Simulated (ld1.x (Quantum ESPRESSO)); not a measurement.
# Pseudopotential generation for iodine: PAW, PBE

Task: generate the file, and judge it by its errors in other configurations, its logarithmic derivatives, its ghosts and its cutoff.

Method: ld1.x (Quantum ESPRESSO) 7.5, PBE, scalar-relativistic.

### 1 Starting point

Typed settings, in words:

- element: iodine (I, Z = 53)
- type: PAW
- frozen core: [Kr]
- valence charge: 17
- reference configuration: 4d10 5s1.75 5p5.25
- partial waves: 5s (bound): rcut 1.65, rcutus 1.90 bohr; 5s channel at -0.7 Ry: rcut 1.65, rcutus 1.90 bohr; 5p (bound): rcut 1.90, rcutus 2.35 bohr; 5p channel at 0.05 Ry: rcut 1.90, rcutus 2.35 bohr; 4d (bound): rcut 1.15, rcutus 1.35 bohr; 4d channel at -0.55 Ry: rcut 1.15, rcutus 1.35 bohr
- local potential: all-electron potential smoothed inside 1.55 bohr (lloc = -2)
- core correction: not asked for
- augmentation charge: BG, radius 1.10 bohr

The nodes and maxima of the atom's own shells, from an earlier all-electron run, set the scale for the radii.

All-electron outer shells of the reference configuration (PBE, scalar-relativistic, ld1.x):

```json
{"shell": "4s", "level (eV)": "-180.94", "outermost node (bohr)": "0.37", "outermost maximum (bohr)": "0.68"}
{"shell": "4p", "level (eV)": "-127.92", "outermost node (bohr)": "0.37", "outermost maximum (bohr)": "0.72"}
{"shell": "4d", "level (eV)": "-50.61", "outermost node (bohr)": "0.35", "outermost maximum (bohr)": "0.78"}
{"shell": "5s", "level (eV)": "-17.59", "outermost node (bohr)": "0.88", "outermost maximum (bohr)": "1.70"}
{"shell": "5p", "level (eV)": "-7.22", "outermost node (bohr)": "0.96", "outermost maximum (bohr)": "2.02"}
```

### 2 The generation run

The input, I.in:

```
 &input
   title='I', zed=53., rel=1, dft='PBE', iswitch=3,
   config='[Kr] 4d10 5s1.75 5p5.25',
   nld=3, rlderiv=2.55, eminld=-6.0, emaxld=5.0, deld=0.02
 /
 &inputp
   pseudotype=3, lpaw=.true., tm=.true., lloc=-2, rcloc=1.55,
   nlcc=.false.,
   which_augfun='BG', rmatch_augfun=1.10,
   file_pseudopw='I.UPF', file_wfcaegen='ae.wfc', file_wfcncgen='nc.wfc', file_beta='beta', file_chi='chi', file_wfcusgen='us.wfc'
 /
6
5S  1  0   1.75   0.00  1.65  1.90  0.0
5S  1  0   0.00  -0.70  1.65  1.90  0.0
5P  2  1   5.25   0.00  1.90  2.35  0.0
5P  2  1   0.00   0.05  1.90  2.35  0.0
4D  3  2  10.00   0.00  1.15  1.35  0.0
4D  3  2   0.00  -0.55  1.15  1.35  0.0
 &test
   configts(1)='4d10 5s1.75 5p5.25'
 /
```

The run is started by

```console
$ ld1.x < I.in > I.out
```

What the program wrote to I.out (without the banner and most projector matrices):

```text
     Program LD1 v.7.5
     --------------------------- All-electron run ----------------------------

     I
     scalar relativistic calculation

     atomic number is 53.00
     dft =PBE   lsd =0 sic =0 latt =0  beta=0.20 tr2=1.0E-14
     Exchange-correlation= PBE
                           (   1   4   3   4   0   0   0)
     mesh =1247 r(mesh) =  99.95380 a.u. xmin = -7.00 dx = 0.01250
     1 Ry =  13.60569312 eV, c = 137.03599908

     n l     nl                  e(Ry)          e(Ha)          e(eV)
     1 0     1S 1( 2.00)     -2424.3844     -1212.1922    -32985.4300
     2 0     2S 1( 2.00)      -374.5951      -187.2975     -5096.6257
     2 1     2P 1( 6.00)      -336.2054      -168.1027     -4574.3075
     3 0     3S 1( 2.00)       -75.6259       -37.8130     -1028.9430
     3 1     3P 1( 6.00)       -63.1871       -31.5936      -859.7049
     4 0     4S 1( 2.00)       -13.2991        -6.6495      -180.9430
     4 1     4P 1( 6.00)        -9.4016        -4.7008      -127.9147
     3 2     3D 1(10.00)       -44.5639       -22.2819      -606.3222
     4 2     4D 1(10.00)        -3.7198        -1.8599       -50.6108
     5 0     5S 1( 1.75)        -1.2929        -0.6464       -17.5907
     5 1     5P 1( 5.25)        -0.5308        -0.2654        -7.2217

     final scf error:  7.8E-15 reached in  24 iterations

     Etot =  -14232.610363 Ry,   -7116.305181 Ha, -193644.528935 eV

     Ekin =   14939.666431 Ry,    7469.833216 Ha,  203264.516822 eV
     Encl =  -34436.988884 Ry,  -17218.494442 Ha, -468539.102830 eV
     Eh   =    5626.708765 Ry,    2813.354383 Ha,   76555.272754 eV
     Exc  =    -361.996676 Ry,    -180.998338 Ha,   -4925.215682 eV

     normalization and overlap integrals

     s(1S/1S) =  1.000000  <r> =   0.0272  <r2> =    0.0010  r(max) =   0.0175
     s(2S/2S) =  1.000000  <r> =   0.1172  <r2> =    0.0162  r(max) =   0.0995
     s(2P/2P) =  1.000000  <r> =   0.1025  <r2> =    0.0128  r(max) =   0.0794
     s(3S/3S) =  1.000000  <r> =   0.3141  <r2> =    0.1127  r(max) =   0.2843
     s(3P/3P) =  1.000000  <r> =   0.3121  <r2> =    0.1130  r(max) =   0.2807
     s(4S/4S) =  1.000000  <r> =   0.7399  <r2> =    0.6185  r(max) =   0.6820
     s(4P/4P) =  1.000000  <r> =   0.7919  <r2> =    0.7145  r(max) =   0.7169
     s(3D/3D) =  1.000000  <r> =   0.2886  <r2> =    0.0986  r(max) =   0.2327
     s(4D/4D) =  1.000000  <r> =   0.9209  <r2> =    0.9933  r(max) =   0.7825
     s(5S/5S) =  1.000000  <r> =   1.9618  <r2> =    4.3641  r(max) =   1.6984
     s(5P/5P) =  1.000000  <r> =   2.4648  <r2> =    7.0275  r(max) =   2.0233

     ------------------------ End of All-electron run ------------------------

     --------------------- Generating PAW atomic setup --------------------

      Generating local potential from pseudized AE potential:
      Matching radius rcloc =   1.5500
      Enforcing V''(0)=0 (lloc=-2)

      Local pseudo, rcloc= 1.537 Estimated cut-off energy=    13.77 Ry

      Computing core charge for PAW:

       r > 0.56 : true rho core
       r < 0.56 : rho core = a sin(br)/r    a=  36.37  b=   3.92

      Integrated core pseudo-charge :  12.13
      Wfc-us  5S rcutus= 1.877  Estimated cut-off energy=    13.16 Ry
      Wfc-us  5S rcutus= 1.877  Estimated cut-off energy=    14.15 Ry
      Wfc-us  5P rcutus= 2.351  Estimated cut-off energy=    13.99 Ry
      Wfc-us  5P rcutus= 2.351  Estimated cut-off energy=    15.32 Ry
      Wfc-us  4D rcutus= 1.356  Estimated cut-off energy=    65.11 Ry
      Wfc-us  4D rcutus= 1.356  Estimated cut-off energy=   105.05 Ry

     Required augmentation: BG   radius:    1.100000
     Message from routine us2paw:
     WARNING: using Bloechl style augmentation functions is not a good idea, as analytical overlap are not implemented in pwscf: use BESSEL or GAUSS instead.
     Message from routine us2paw:
     WARNING: using Bloechl style augmentation functions is not a good idea, as analytical overlap are not implemented in pwscf: use BESSEL or GAUSS instead.
     Message from routine us2paw:
     WARNING: using Bloechl style augmentation functions is not a good idea, as analytical overlap are not implemented in pwscf: use BESSEL or GAUSS instead.
     Message from routine us2paw:
     WARNING: using Bloechl style augmentation functions is not a good idea, as analytical overlap are not implemented in pwscf: use BESSEL or GAUSS instead.
     [... 1 repeated line left out ...]
     WARNING: using Bloechl style augmentation functions is not a good idea, as analytical overlap are not implemented in pwscf: use BESSEL or GAUSS instead.
     [... 1 repeated line left out ...]
     WARNING: using Bloechl style augmentation functions is not a good idea, as analytical overlap are not implemented in pwscf: use BESSEL or GAUSS instead.
     [... 1 repeated line left out ...]
     WARNING: using Bloechl style augmentation functions is not a good idea, as analytical overlap are not implemented in pwscf: use BESSEL or GAUSS instead.
     [... 1 repeated line left out ...]
     WARNING: using Bloechl style augmentation functions is not a good idea, as analytical overlap are not implemented in pwscf: use BESSEL or GAUSS instead.
     [... 1 repeated line left out ...]
     WARNING: using Bloechl style augmentation functions is not a good idea, as analytical overlap are not implemented in pwscf: use BESSEL or GAUSS instead.
     [... 1 repeated line left out ...]
     WARNING: using Bloechl style augmentation functions is not a good idea, as analytical overlap are not implemented in pwscf: use BESSEL or GAUSS instead.
     [... 1 repeated line left out ...]
     WARNING: using Bloechl style augmentation functions is not a good idea, as analytical overlap are not implemented in pwscf: use BESSEL or GAUSS instead.
     [... 1 repeated line left out ...]
     WARNING: using Bloechl style augmentation functions is not a good idea, as analytical overlap are not implemented in pwscf: use BESSEL or GAUSS instead.
     [... 1 repeated line left out ...]
     WARNING: using Bloechl style augmentation functions is not a good idea, as analytical overlap are not implemented in pwscf: use BESSEL or GAUSS instead.
     [... 1 repeated line left out ...]
     WARNING: using Bloechl style augmentation functions is not a good idea, as analytical overlap are not implemented in pwscf: use BESSEL or GAUSS instead.
     [... 1 repeated line left out ...]
     WARNING: using Bloechl style augmentation functions is not a good idea, as analytical overlap are not implemented in pwscf: use BESSEL or GAUSS instead.
     [... 1 repeated line left out ...]
     WARNING: using Bloechl style augmentation functions is not a good idea, as analytical overlap are not implemented in pwscf: use BESSEL or GAUSS instead.
     [... 1 repeated line left out ...]
     WARNING: using Bloechl style augmentation functions is not a good idea, as analytical overlap are not implemented in pwscf: use BESSEL or GAUSS instead.
     [... 1 repeated line left out ...]
     WARNING: using Bloechl style augmentation functions is not a good idea, as analytical overlap are not implemented in pwscf: use BESSEL or GAUSS instead.
     [... 1 repeated line left out ...]
     WARNING: using Bloechl style augmentation functions is not a good idea, as analytical overlap are not implemented in pwscf: use BESSEL or GAUSS instead.
     [... 1 repeated line left out ...]
     WARNING: using Bloechl style augmentation functions is not a good idea, as analytical overlap are not implemented in pwscf: use BESSEL or GAUSS instead.
     [... 1 repeated line left out ...]
     WARNING: using Bloechl style augmentation functions is not a good idea, as analytical overlap are not implemented in pwscf: use BESSEL or GAUSS instead.
     [... 1 repeated line left out ...]
     WARNING: using Bloechl style augmentation functions is not a good idea, as analytical overlap are not implemented in pwscf: use BESSEL or GAUSS instead.
     [... 1 repeated line left out ...]
     WARNING: using Bloechl style augmentation functions is not a good idea, as analytical overlap are not implemented in pwscf: use BESSEL or GAUSS instead.
     [... 1 repeated line left out ...]
     WARNING: using Bloechl style augmentation functions is not a good idea, as analytical overlap are not implemented in pwscf: use BESSEL or GAUSS instead.
     [... 1 repeated line left out ...]
     WARNING: using Bloechl style augmentation functions is not a good idea, as analytical overlap are not implemented in pwscf: use BESSEL or GAUSS instead.
     Gaussians generated with zeta:    25.000000

     Estimated PAW energy = -551.025358 Ryd

     The PAW screened D coefficients
     2.73478     2.05334     0.00000     0.00000     0.00000     0.00000
     2.05334     1.54267     0.00000     0.00000     0.00000     0.00000
     0.00000     0.00000     1.13436     0.87324     0.00000     0.00000
     0.00000     0.00000     0.87324     0.67429     0.00000     0.00000
     0.00000     0.00000     0.00000     0.00000    -5.91445    -4.13333
     0.00000     0.00000     0.00000     0.00000    -4.13333    -4.16855

     The PAW descreened D coefficients (US)
    -1.30998    -0.99791     0.00000     0.00000     0.00000     0.00000
    -0.99791    -0.75935     0.00000     0.00000     0.00000     0.00000
     0.00000     0.00000    -1.89987    -1.44731     0.00000     0.00000
     0.00000     0.00000    -1.44731    -1.10370     0.00000     0.00000
     0.00000     0.00000     0.00000     0.00000    -1.04817    -2.73004
     0.00000     0.00000     0.00000     0.00000    -2.73004    -4.72138

     ------------------- End of pseudopotential generation -------------------

     [... the all-electron block is printed once more ...]


     Computing logarithmic derivative in   2.54970
     Computing logarithmic derivative in   2.54970
     Computing the partial wave expansion
     R is outside the sphere for l=    0 j= 0.00
     R is outside the sphere for l=    0 j= 0.00
     R is outside the sphere for l=    1 j= 0.00
     R is outside the sphere for l=    1 j= 0.00
     R is outside the sphere for l=    2 j= 0.00
     R is outside the sphere for l=    2 j= 0.00

     ---------------------- Testing the pseudopotential ----------------------

     I
     scalar relativistic calculation

     atomic number is 53.00   valence charge is 17.00
     dft = SLA  PW   PBX  PBC   lsd =0 sic =0 latt =0  beta=0.20 tr2=1.0E-14
     mesh =1247 r(mesh) =  99.95380 xmin = -7.00 dx = 0.01250

     n l     nl             e AE (Ry)        e PS (Ry)    De AE-PS (Ry)
     3 2     4D   1(10.00)       -3.71983       -3.71982       -0.00001
     1 0     5S   1( 1.75)       -1.29289       -1.29289        0.00000
     2 1     5P   1( 5.25)       -0.53079       -0.53079       -0.00000

     eps = 5.3E-16  iter =  6

     Etot =  -14232.610363 Ry,   -7116.305181 Ha, -193644.528935 eV
     Etotps =  -551.025395 Ry,    -275.512698 Ha,   -7497.082432 eV

     Ekin =     379.477049 Ry,     189.738524 Ha,    5163.048273 eV
     Encl =    -754.489111 Ry,    -377.244555 Ha,  -10265.347304 eV
     Ehrt =     185.983339 Ry,      92.991670 Ha,    2530.432241 eV
     Ecxc =    -361.996673 Ry,    -180.998336 Ha,   -4925.215642 eV

     ---------------------- End of pseudopotential test ----------------------
```

Run time: 2.9 s. Hardware: 1 thread of Intel Xeon 6975P-C, shared host. This counts the later configuration tests of the new file too.

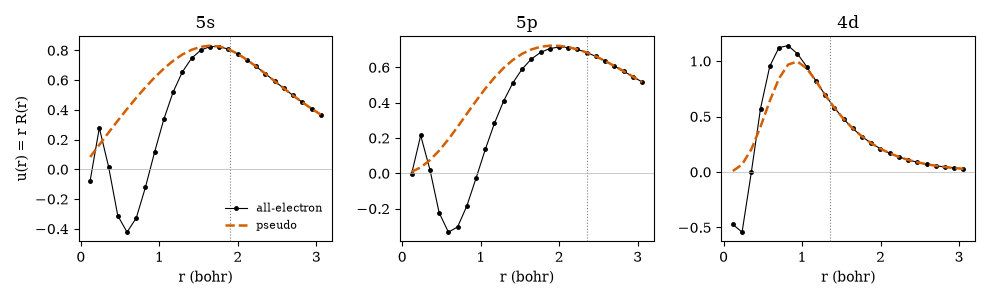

All-electron and pseudo partial waves (5s, 5p, 4d), with the matching radii dotted. The curves join 26 sampled radii, too few to resolve the innermost nodes.

(Continued in part 2 of 2.)
